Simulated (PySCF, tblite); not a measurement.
# C5H10OSeSi2: geometry, infrared bands and NMR shifts

Wanted: the infrared bands and NMR shifts of C5H10OSeSi2 (`C#C[Si@@H]1C[Si@H](OC)C[Se]1`), by calculation.

The runs use tblite 0.8.0 and PySCF 2.14.0, with density-fitted response routines of our own; the level of theory stands in each step. All values are computed, except where a source is named. Atoms are numbered from 0 throughout.

## Step 1: The molecule as given

19 atoms, charge 0, multiplicity 1; geometry from: force field or distance geometry start.

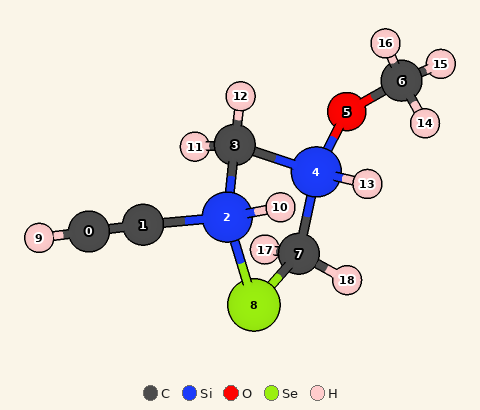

As it starts; carbon dark grey, silicon blue, oxygen red, selenium green, hydrogen pink, atoms numbered.

## Step 2: Relaxing the molecule with GFN2-xTB

What the job is given:

```
{"job": {"kind": "relax", "xc": "GFN2-xTB", "basis": "xTB"}, "charge": 0, "multiplicity": 1}
C     -4.628900    -0.217100    -0.185400
C     -3.512800    -0.051900     0.127600
Si    -1.791300     0.171400     0.658600
C     -0.577700     0.111200    -0.763900
Si     1.002900    -0.150700     0.250100
O      2.404700    -0.043800    -0.704200
C      2.983200     1.209300    -0.433100
C      0.797500    -1.751400     1.124200
Se    -1.000900    -1.595200     1.897800
H     -5.663900    -0.359700    -0.466000
H     -1.550600     1.437000     1.349800
H     -0.701700    -0.811900    -1.382500
H     -0.540200     1.046700    -1.321100
H      1.068000     0.902400     1.278100
H      2.749800     1.382900     0.659900
H      4.068300     1.191100    -0.499800
H      2.493600     2.023800    -0.965600
H      0.853600    -2.639000     0.441100
H      1.536600    -1.846000     1.957400
```

Started as:

```console
$ OMP_NUM_THREADS=1 python probes_run.py task.json out
```

This one command runs all jobs of the session in turn.

Log:

```text
step      E/eV     max force
  0    -719.43630    4.700
  1    -719.34041    8.703
  2    -719.75387    0.992
  3    -719.80733    0.838
  4    -719.88850    1.215
  5    -719.95184    0.779
  6    -720.00160    0.520
  7    -720.04389    0.441
  8    -720.08362    0.540
  9    -720.11773    0.431
 10    -720.14228    0.358
 11    -720.16092    0.328
 12    -720.17432    0.305
 13    -720.18458    0.268
 14    -720.19510    0.268
 15    -720.20814    0.295
 16    -720.22324    0.315
 17    -720.23716    0.252
 18    -720.24850    0.234
 19    -720.25954    0.260
 20    -720.27176    0.296
 21    -720.28474    0.349
 22    -720.29686    0.303
 23    -720.30700    0.282
 24    -720.31674    0.376
 25    -720.32846    0.419
 26    -720.33996    0.317
 27    -720.35020    0.322
 28    -720.35899    0.195
 29    -720.36441    0.161
 30    -720.36746    0.127
 31    -720.36970    0.138
 32    -720.37223    0.163
 33    -720.37600    0.271
 34    -720.38121    0.287
 35    -720.38753    0.239
 36    -720.39493    0.224
 37    -720.40168    0.244
 38    -720.40875    0.282
 39    -720.41443    0.212
 40    -720.41913    0.141
 41    -720.42316    0.186
 42    -720.42884    0.292
 43    -720.43566    0.287
 44    -720.44052    0.195
 45    -720.44334    0.121
 46    -720.44575    0.112
 47    -720.45058    0.209
 48    -720.45554    0.217
 49    -720.46122    0.181
 50    -720.46494    0.171
 51    -720.46815    0.136
 52    -720.47158    0.178
 53    -720.47540    0.142
 54    -720.47833    0.128
 55    -720.48029    0.116
 56    -720.48201    0.129
 57    -720.48398    0.117
 58    -720.48781    0.152
 59    -720.49052    0.130
 60    -720.49370    0.115
 61    -720.49618    0.104
 62    -720.49843    0.115
 63    -720.50055    0.130
 64    -720.50251    0.121
 65    -720.50412    0.084
 66    -720.50544    0.113
 67    -720.50645    0.094
 68    -720.50731    0.063
 69    -720.50799    0.048
 70    -720.50856    0.050
 71    -720.50922    0.049
 72    -720.51016    0.071
 73    -720.51127    0.074
 74    -720.51241    0.072
 75    -720.51333    0.053
 76    -720.51407    0.054
 77    -720.51474    0.061
 78    -720.51543    0.061
 79    -720.51615    0.069
 80    -720.51700    0.072
 81    -720.51803    0.092
 82    -720.51930    0.090
 83    -720.52069    0.087
 84    -720.52224    0.097
 85    -720.52410    0.161
 86    -720.52682    0.169
 87    -720.52993    0.177
 88    -720.53257    0.090
 89    -720.53370    0.186
 90    -720.53483    0.105
 91    -720.53585    0.097
 92    -720.53774    0.070
 93    -720.53862    0.071
 94    -720.53916    0.057
 95    -720.53945    0.048
 96    -720.53978    0.049
 97    -720.54030    0.044
 98    -720.54083    0.044
 99    -720.54129    0.056
100    -720.54164    0.040
101    -720.54194    0.046
102    -720.54228    0.050
103    -720.54264    0.043
104    -720.54294    0.043
105    -720.54319    0.033
106    -720.54342    0.051
107    -720.54364    0.037
108    -720.54388    0.040
109    -720.54412    0.053
110    -720.54433    0.057
111    -720.54459    0.037
112    -720.54487    0.036
113    -720.54515    0.038
114    -720.54539    0.047
115    -720.54576    0.046
116    -720.54617    0.048
117    -720.54666    0.043
118    -720.54708    0.049
119    -720.54739    0.080
120    -720.54761    0.032
121    -720.54776    0.024
122    -720.54789    0.025
123    -720.54800    0.040
124    -720.54815    0.035
125    -720.54830    0.045
126    -720.54848    0.037
127    -720.54865    0.036
128    -720.54877    0.026
129    -720.54887    0.026
130    -720.54894    0.033
131    -720.54902    0.029
132    -720.54910    0.029
133    -720.54919    0.027
134    -720.54928    0.020
135    -720.54935    0.024
136    -720.54941    0.023
137    -720.54946    0.016
138    -720.54951    0.018
139    -720.54958    0.018
140    -720.54966    0.018
141    -720.54976    0.020
142    -720.54988    0.028
143    -720.55000    0.027
144    -720.55007    0.017
145    -720.55011    0.011
146    -720.55013    0.008
```

Relaxation path: (not every step is listed) (the energy doesn't fall at every step)

```
step  energy from step 0 (eV)  largest force (eV/Å)
   0                   0.0000                4.6998
   1                   0.0959                8.7027
   2                  -0.3176                0.9923
   3                  -0.3710                0.8383
   4                  -0.4522                1.2146
   5                  -0.5155                0.7788
   6                  -0.5653                0.5201
   7                  -0.6076                0.4406
   8                  -0.6473                0.5399
  21                  -0.8484                0.3494
  34                  -0.9449                0.2866
  47                  -1.0143                0.2090
  60                  -1.0574                0.1145
  73                  -1.0750                0.0738
  86                  -1.0905                0.1687
  99                  -1.1050                0.0559
 112                  -1.1086                0.0359
 125                  -1.1120                0.0452
 138                  -1.1132                0.0178
 141                  -1.1135                0.0200
 142                  -1.1136                0.0275
 143                  -1.1137                0.0275
 144                  -1.1138                0.0174
 145                  -1.1138                0.0108
 146                  -1.1138                0.0078
```

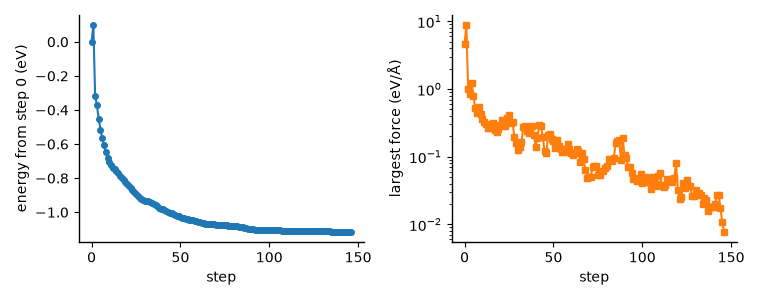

Energy and force, step by step.

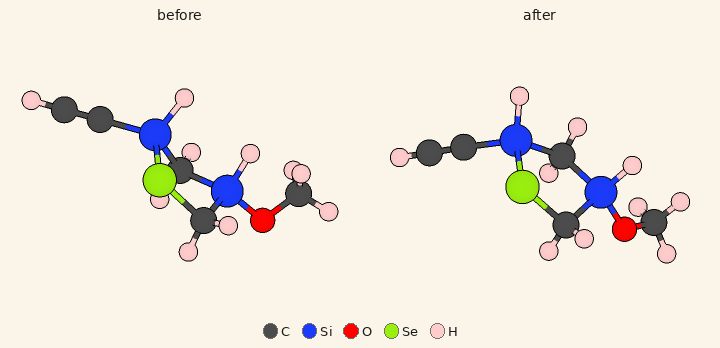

The geometry before (left) and after (right).

Close pairs (by a distance rule), those that changed most:

```
  bond  before (Å)  after (Å)  change (Å)
Si4–O5       1.699      1.622      -0.077
Si4–C7       1.835      1.895      +0.059
C6–H14       1.131      1.092      -0.039
C1–Si2       1.815      1.853      +0.038
Si2–C3       1.871      1.908      +0.038
C7–H17       1.121      1.089      -0.032
 C0–C1       1.171      1.203      +0.032
C7–H18       1.118      1.087      -0.030
```

The next job starts from the end point, and lists it.

## Step 3: Vibrational analysis with GFN2-xTB

What the job is given:

```
{"job": {"kind": "ir", "xc": "GFN2-xTB", "basis": "xTB"}, "charge": 0, "multiplicity": 1}
C     -4.161054    -0.782265    -0.933848
C     -3.319121    -0.375435    -0.177120
Si    -2.005874     0.185441     1.004386
C     -0.518151     0.871602     0.025558
Si     1.073937     0.136597     0.759841
O      2.268710    -0.130998    -0.303698
C      2.969369     0.835553    -1.022929
C      0.609720    -1.614810     1.313455
Se    -1.144140    -1.566424     2.205370
H     -4.899911    -1.128405    -1.599047
H     -2.573385     1.148798     1.951658
H     -0.618557     0.586227    -1.021900
H     -0.529572     1.958499     0.053806
H      1.521164     0.963633     1.889858
H      3.379668     1.594612    -0.354199
H      3.784100     0.340913    -1.551434
H      2.314091     1.326694    -1.745358
H      0.534872    -2.317716     0.484884
H      1.304330    -2.023265     2.043582
```

Log:

```text
mode    cm-1     km/mol
  1      25.6      0.01
  2      56.0      0.02
  3      77.3      1.70
  4      84.5      0.23
  5      90.1      1.80
  6     124.8      0.98
  7     141.8      3.00
  8     191.0      2.06
  9     222.4      4.49
 10     235.8     12.68
 11     258.3      9.67
 12     282.9      8.55
 13     299.0     14.77
 14     352.6     42.05
 15     563.5     12.22
 16     578.1     78.44
 17     604.4      1.61
 18     610.3     93.79
 19     664.0     99.83
 20     673.2     44.35
 21     679.8     90.68
 22     685.5    104.58
 23     688.8    107.26
 24     714.8     37.15
 25     719.9    145.28
 26     768.8    204.46
 27     793.5    134.19
 28     814.7    216.43
 29     979.0      0.15
 30    1012.4     11.84
 31    1104.8    108.03
 32    1120.6     22.02
 33    1134.1     12.54
 34    1135.6     97.19
 35    1157.0    195.25
 36    1416.6      0.02
 37    1423.5      9.85
 38    1446.3      1.22
 39    1481.4      5.39
 40    1489.2      2.19
 41    2197.7     42.02
 42    2207.0    201.26
 43    2221.5    355.11
 44    2955.5     35.15
 45    2968.9     38.43
 46    2972.8      8.28
 47    2978.8     23.97
 48    2997.6     27.38
 49    2999.6     13.54
 50    3007.3     17.92
 51    3350.4      0.07
```

Which atoms move in the most intense modes:

```
cm⁻¹  km/mol                                  atoms
 720   145.3  C7 27 %, H17 24 %, H18 15 %, H13 14 %
 769   204.5                      C3 29 %, Si2 27 %
 794   134.2                      Si4 38 %, C7 25 %
 815   216.4             Si4 40 %, C3 19 %, O5 13 %
1105   108.0            H11 40 %, H12 30 %, C3 25 %
1157   195.2             O5 39 %, C6 24 %, H15 21 %
2207   201.3                               H13 93 %
2222   355.1                               H10 93 %
```

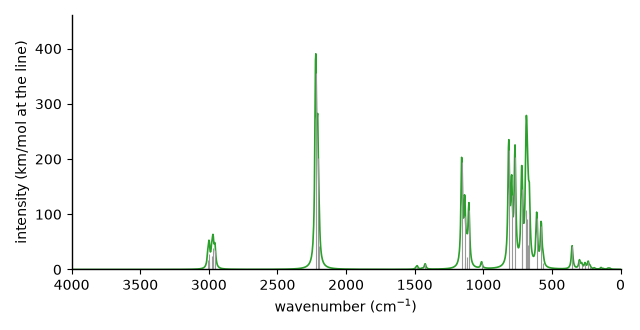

The infrared spectrum from these modes, unscaled. Lines are broadened to a width of 14 cm⁻¹ (Lorentzian).

## Step 4: Shielding tensors: PBE0/pcSseg-1

Same as in step 3 but for these lines:

```diff
@@ -1,2 +1,2 @@
-{"job": {"kind": "ir", "xc": "GFN2-xTB", "basis": "xTB"}, "charge": 0, "multiplicity": 1}
+{"job": {"kind": "nmr", "xc": "PBE0", "basis": "pcSseg-1"}, "charge": 0, "multiplicity": 1}
 C     -4.161054    -0.782265    -0.933848
```

With the program's defaults for keys left out, this is: GIAO PBE0/pcSseg-1 NMR shielding, non-relativistic, gas phase.

Log:

```text
coarse grid: 75960 points
cycle   1  E = -3251.0478909039  dE =  3.101e-02  |g| = 1.010e+00  |ddm| = 4.277e+00
cycle   2  E = -3250.9278347703  dE =  1.201e-01  |g| = 1.171e+00  |ddm| = 1.784e+00
cycle   3  E = -3251.1677196348  dE = -2.399e-01  |g| = 2.678e-01  |ddm| = 1.321e+00
cycle   4  E = -3251.1800215975  dE = -1.230e-02  |g| = 5.969e-02  |ddm| = 2.417e-01
cycle   5  E = -3251.1806335115  dE = -6.119e-04  |g| = 2.808e-02  |ddm| = 6.595e-02
cycle   6  E = -3251.1808080729  dE = -1.746e-04  |g| = 1.160e-02  |ddm| = 2.628e-02
cycle   7  E = -3251.1808403779  dE = -3.231e-05  |g| = 2.229e-03  |ddm| = 9.537e-03
cycle   8  E = -3251.1808416116  dE = -1.234e-06  |g| = 7.646e-04  |ddm| = 3.089e-03
final grid: 157896 points
cycle   9  E = -3251.1808348587  dE =  9.972e-08  |g| = 1.071e-03  |ddm| = 2.676e-03
cycle  10  E = -3251.1808343656  dE =  4.931e-07  |g| = 1.739e-03  |ddm| = 2.860e-03
cycle  11  E = -3251.1808351338  dE = -7.683e-07  |g| = 3.383e-04  |ddm| = 1.695e-03
cycle  12  E = -3251.1808351625  dE = -2.867e-08  |g| = 3.418e-05  |ddm| = 2.523e-04
cycle  13  E = -3251.1808351628  dE = -3.220e-10  |g| = 4.303e-06  |ddm| = 3.483e-05
converged SCF energy = -3251.1808351628

GIAO shielding tensors (ppm)
atom      isotropic    diamagn.    paramagn.     s11        s22        s33       span
  0 C       82.480     260.163    -177.684      3.803      6.720    236.916    233.114
  1 C       95.451     259.059    -163.608     -6.270      0.021    292.602    298.872
  2 Si     370.461     878.475    -508.014    324.350    363.225    423.808     99.457
  3 C      188.113     263.000     -74.887    174.085    188.692    201.562     27.477
  4 Si     344.388     881.150    -536.762    270.475    354.160    408.529    138.054
  5 O      316.636     398.304     -81.668    266.114    340.149    343.645     77.530
  6 C      133.253     242.185    -108.933    105.572    108.545    185.641     80.069
  7 C      174.310     255.234     -80.924    149.050    177.181    196.699     47.649
  8 Se    2029.967    3000.613    -970.646   1720.261   2013.692   2355.947    635.686
  9 H       29.536      32.816      -3.281     24.537     24.576     39.494     14.957
 10 H       26.324      26.362      -0.038     22.219     24.090     32.663     10.443
 11 H       31.459      35.420      -3.961     26.054     29.647     38.677     12.623
 12 H       31.228      32.225      -0.997     25.976     28.493     39.213     13.237
 13 H       26.845      29.876      -3.032     23.295     24.967     32.273      8.978
 14 H       28.047      27.482       0.566     23.980     25.244     34.918     10.937
 15 H       27.681      27.048       0.633     23.000     25.133     34.909     11.909
 16 H       27.981      29.777      -1.797     23.107     26.443     34.392     11.286
 17 H       29.435      32.971      -3.536     22.616     27.651     38.039     15.424
 18 H       29.990      30.400      -0.410     22.761     27.969     39.241     16.480
```

Wall time 100 s (1 thread of Arm Neoverse N1, shared host); peak memory 1.1 GiB.

The references, computed at this level on geometries of the same kind, shield at (ppm): 1H TMS 31.72, 13C TMS 186.9, 29Si TMS 349.2, 17O H2O 336.1, 77Se Me2Se 1758. Their shielding less the atom's gives the shift. The references are single molecules in the gas phase, so shifts against H2O, NH3, PH3, H3PO4 or CFCl3 are not on the usual liquid scales and can be off by tens of ppm. Atoms listed in one row are averaged.

```
        atoms                                                    environment  σ (ppm)  δ (ppm)
           C0                                         terminal alkyne carbon     82.5    104.4
           C1                                                  alkyne carbon     95.5     91.5
           C6                                      methyl carbon bonded to O    133.3     53.7
           C7                                    sp3 CH2 bonded to Se and Si    174.3     12.6
           C3                                         sp3 CH2 bonded to 2 Si    188.1     -1.2
          H10  hydrogen on a silicon bonded to 2 C, Se, in a 5-membered ring    26.32     5.39
          H13   hydrogen on a silicon bonded to 2 C, O, in a 5-membered ring    26.84     4.87
H14, H15, H16                        hydrogen on a methyl carbon bonded to O    27.90     3.81
          H17                     hydrogen on an sp3 CH2 bonded to Se and Si    29.44     2.28
           H9                           hydrogen on a terminal alkyne carbon    29.54     2.18
          H18                     hydrogen on an sp3 CH2 bonded to Se and Si    29.99     1.73
          H12                          hydrogen on an sp3 CH2 bonded to 2 Si    31.23     0.49
          H11                          hydrogen on an sp3 CH2 bonded to 2 Si    31.46     0.26
          Si4              silicon bonded to 2 C, O, H, in a 5-membered ring    344.4      4.8
          Si2             silicon bonded to 2 C, Se, H, in a 5-membered ring    370.5    -21.3
           O5                                         oxygen bonded to C, Si    316.6     19.4
          Se8                 selenium bonded to C, Si, in a 5-membered ring     2030     -272
```

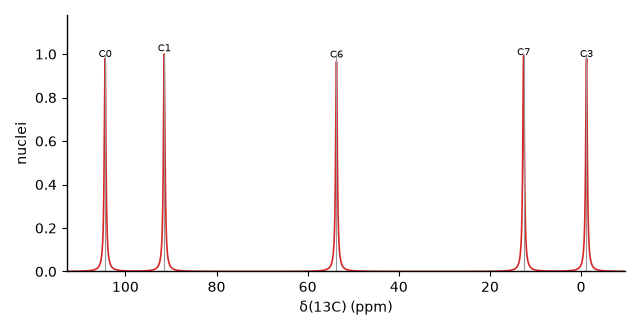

13C lines at the computed shifts, without couplings. Lines are broadened to a width of 0.42 ppm (Lorentzian).

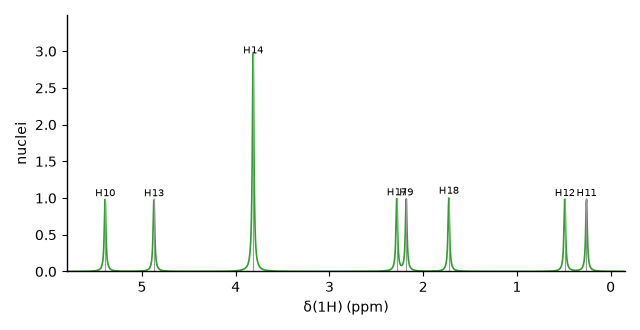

1H lines at the computed shifts, without couplings. Lines are broadened to a width of 0.02 ppm (Lorentzian).

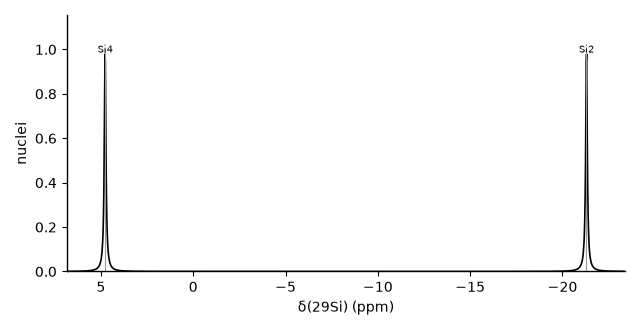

29Si lines at the computed shifts, without couplings. Lines are broadened to a width of 0.10 ppm (Lorentzian).

The run also stored atomic charges by several schemes (e):

```
atoms  Mulliken    IAO  Hirshfeld  ESP fit
   C0     -0.20  -0.19      -0.08    -0.42
   C1     -0.17  -0.33      -0.16    -0.06
  Si2      0.89   0.80       0.33     0.43
   C3     -0.90  -0.86      -0.25    -0.63
  Si4      1.02   1.14       0.41     0.73
   O5     -0.63  -0.63      -0.22    -0.40
   C6     -0.01  -0.20      -0.03    -0.07
   C7     -0.57  -0.66      -0.18    -0.77
  Se8     -0.39  -0.10      -0.05    -0.15
```

Mulliken charges:

C0 -0.20; C1 -0.17; Si2 0.89; C3 -0.90; Si4 1.02; O5 -0.63; C6 -0.01; C7 -0.57; Se8 -0.39; H9 0.06; H10 -0.05; H11 0.18; H12 0.18; H13 -0.09; H14 0.10; H15 0.12; H16 0.10; H17 0.18; H18 0.18

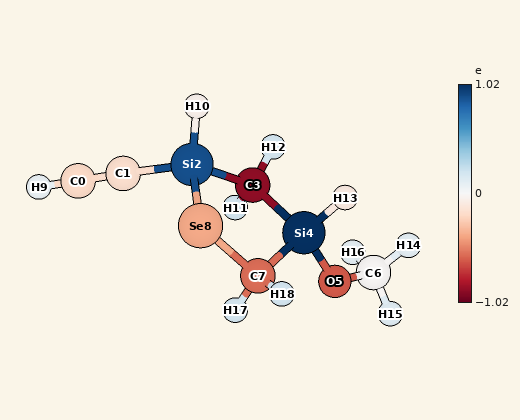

Mulliken charges, as colours on the atoms.

Mayer bond orders: C0–C1 2.54, C1–Si2 0.91, Si2–C3 0.91, C3–Si4 0.87, Si4–O5 1.01, O5–C6 0.90, Si4–C7 0.85, C7–Se8 1.00, Se8–Si2 0.95.

Ring of atoms Si2, C3, Si4, C7, Se8: NICS(0) -6.2, NICS(1) -4.0, NICS(1)zz 0.1 ppm (means of both faces).

## Step 5: What came out

| quantity | value |
| --- | --- |
| strongest single infrared mode (GFN2-xTB) | 2222 cm⁻¹, 355 km/mol |
| zero-point energy (GFN2-xTB) | 82.6 kcal/mol |
| 13C shifts against TMS (PBE0/pcSseg-1) | 104.4, 91.5, 53.7, 12.6, -1.2 ppm |
| 1H shifts against TMS (PBE0/pcSseg-1, means over atoms taken as alike) | 5.39, 4.87, 3.81, 2.28, 2.18, 1.73, 0.49, 0.26 ppm |
| 29Si shifts against TMS (PBE0/pcSseg-1) | 4.8, -21.3 ppm |
| 17O shifts against H2O (PBE0/pcSseg-1) | 19.4 ppm |
| 77Se shifts against Me2Se (PBE0/pcSseg-1) | -272 ppm |

In words: Relaxing lowered the energy by 1.114 eV in 146 steps; the close pair that moved most is Si4–O5, from 1.699 to 1.622 Å. No mode is imaginary among the 51: a minimum at this level. The strongest single mode, at 2222 cm⁻¹, moves mainly H10. Unscaled tight-binding wavenumbers are off by several per cent, some by more. Its intensities can rank the bands wrongly. At PBE0/pcSseg-1: The largest span, 636 ppm, is at Se8, where the paramagnetic term is -971 ppm. Spin-orbit coupling is left out, which matters for shieldings and couplings at and beside the heavy atoms.
